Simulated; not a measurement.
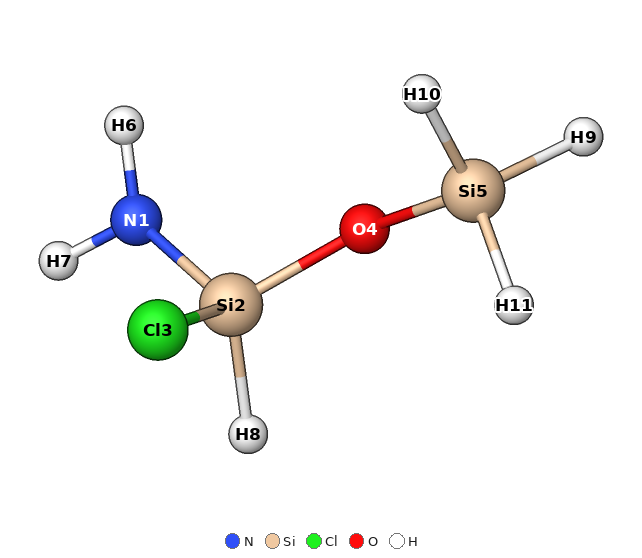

Harmonic vibrations computed with RKS PBE0-D4/def2-TZVP at a stationary point of the same level.

Question: How many imaginary frequencies does it have?

Answer: A minimum: no imaginary frequency, and the lowest mode lies at 36 cm⁻¹.

Question: List the wavenumbers.

Answer: 27 modes: 36, 62, 66, 151, 223, 309, 325, 399, 512, 627, 724, 736, 752, 840, 898, 926, 953, 956, 984, 1124, 1578, 2234, 2237, 2246, 2277, 3606, 3701 cm⁻¹.

The PBE0-D4/def2-TZVP vibrational analysis behind this (11 atoms in its input) needed 54 s of wall time on one NVIDIA H100 GPU, with 2 threads of AMD EPYC 7R13. The host and GPU were shared, and the program was a development build.
